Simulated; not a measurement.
## Rb3Bi (model cell, started as anti-ReO3 type): the cell at rest: relaxation

DFT PBEsol, scalar-relativistic, plane waves, PAW.

The structure was built from a prototype and need not be the compound's stable phase.

The structure is cubic, space group Pm-3m (No. 221). Conventional cell: a = 6.876 Å, b = 6.876 Å, c = 6.876 Å, α = 90.00°, β = 90.00°, γ = 90.00°. Bi has 6 Rb at 3.44 Å nearest. Nearest to Rb lie 2 Bi at 3.44 Å. Farther neighbours are not listed.

The steps of the relaxation:

```tsv
step	energy less that of the first step (eV)	largest force component (eV/Å)	pressure (GPa)	volume (Å³)
1	0.0000	0.0000	1.04	325.09
2	-0.0818	0.0000	0.63	341.00
3	-0.1404	0.0000	0.10	368.18
4	-0.1425	0.0000	0.00	375.21
5*	-0.1433	0.0000	0.00	375.21
```

Relaxation steps marked * repeat the geometry before them on a plane-wave basis chosen anew for their cell, so energy and pressure can jump there.

The run keeps the 48 symmetry operations that it works with, so distortions that break them were not tested.

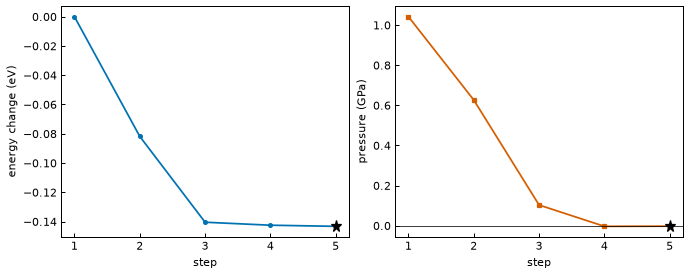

Energy and pressure along the relaxation. Stars mark steps on a basis chosen anew.

```tsv
conventional cell, symmetrised	before	after	change
a (Å)	6.876	7.213	+4.9 %
b (Å)	6.876	7.213	+4.9 %
c (Å)	6.876	7.213	+4.9 %
volume (Å³/atom)	81.27	93.80	+15.4 %
```

Final coordinates:

```xyz
4
Lattice="7.2126 0.0000 0.0000 0.0000 7.2126 0.0000 0.0000 0.0000 7.2126" Properties=species:S:1:pos:R:3 pbc="T T T"
Bi    0.0000    0.0000    0.0000
Rb    3.6063    0.0000    0.0000
Rb    0.0000    3.6063    0.0000
Rb    0.0000    0.0000    3.6063
```

This step gave:

```yaml
pressure: -0.002554 GPa
volume_per_atom: 93.80 Å³
```

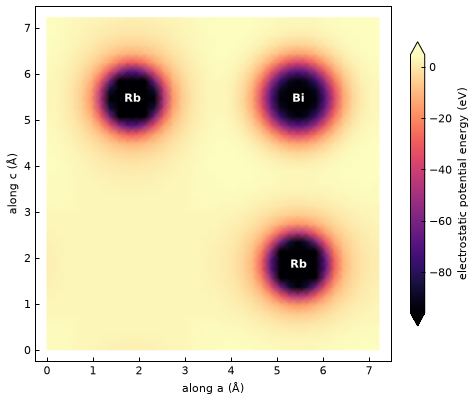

Electrostatic potential energy in the ac plane at fractional y = 1.000, with atoms of Bi and Rb within 0.2 Å of it. With pseudopotentials it is smooth inside the atoms' cores, unlike the true potential. The map starts off the cell's origin, so that atoms lie inside it.

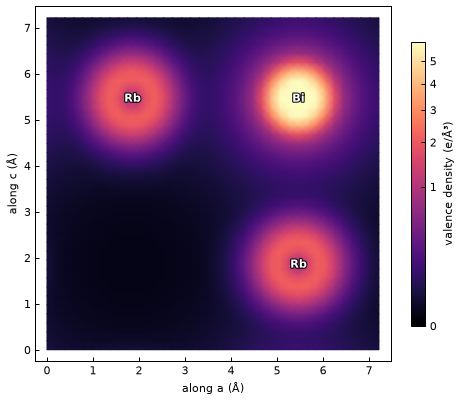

Valence density in the ac plane at fractional y = 1.000, with atoms of Bi and Rb within 0.2 Å of it. It is the smooth field of the valence electrons, not physical close to the nuclei. The map starts off the cell's origin, so that atoms lie inside it. The colour scale is stretched toward low values.

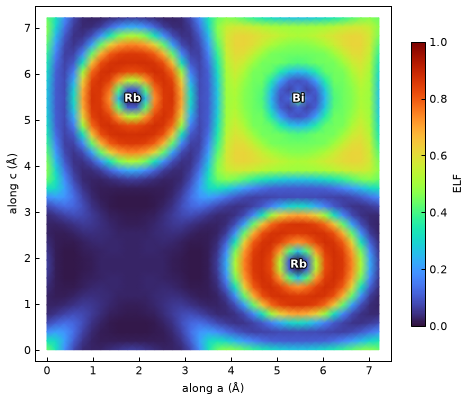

ELF in the ac plane at fractional y = 1.000, with atoms of Bi and Rb within 0.2 Å of it. It is the smooth field of the valence electrons, not physical close to the nuclei. The map starts off the cell's origin, so that atoms lie inside it.

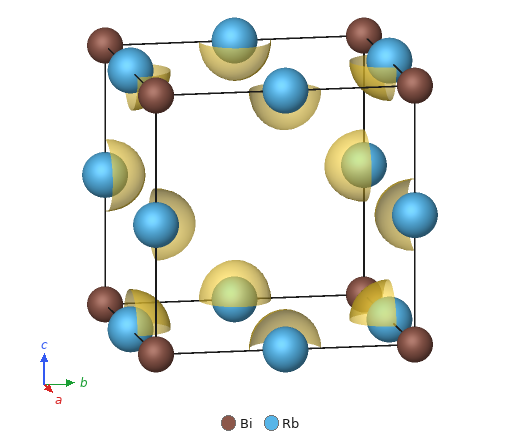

Surface of ELF = 0.8.

Q: Write an input that reproduces this.

The system, level and task follow from the heading and the kind of results. Meshes, cutoffs and thresholds can't be read from the results; these are the ones that the run used.

Contents of input.yaml:

```yaml
crystal:
  lattice:
    - [6.876, 0.0, 0.0]
    - [0.0, 6.876, 0.0]
    - [0.0, 0.0, 6.876]
  atoms:
    - { symbol: Bi, position: [0.0, 0.0, 0.0] }
    - { symbol: Rb, position: [0.5, 0.0, 0.0] }
    - { symbol: Rb, position: [0.0, 0.5, 0.0] }
    - { symbol: Rb, position: [0.0, 0.0, 0.5] }
kpoints:
  mp_grid: { grid: [6, 6, 6] }
hamiltonian:
  xc: pbesol
scf:
  occupations: { method: gaussian, width: 0.1 }
output:
  forces: true
  stress: true
  eigenvalues: true
  write_density: true
  write_potential: true
  elf: true
  volumetric_format: npy
relax:
  adjacent_minimum: "off"
  f_tol: 0.005
  max_steps: 80
  cell: { stress_tol: 0.05 }
```

The run is started by

```sh
> dft run input.yaml --threads 4 --pin off --max-ram 7168MiB --backend cpu --events-out ev --progress --plain --runs-dir out
```

Measured cost of this study's runs, whether or not they are used above (PBEsol, Rb3Bi, 4 atoms, cutoff 420 eV), all on 4 threads of Intel Xeon Platinum 8259CL at 2.50GHz (Skylake/Cascade Lake), shared host:

| run | k-mesh | runs | wall time |
| --- | --- | --- | --- |
| SCF | 4×4×4 | 1 | 1.7 s |
| cell relaxation | 6×6×6 | 3 | 7 to 16 s each |

[Logs are printed without paths, hosts, clocks, repeated set-up lines and the standing remarks that a program may print on its own settings, such as how far it seeks lower states.]

[Hosts, paths, dates, database ids (printed as entryN), source tags and the programs' standing remarks are cut or masked in the printed files.]
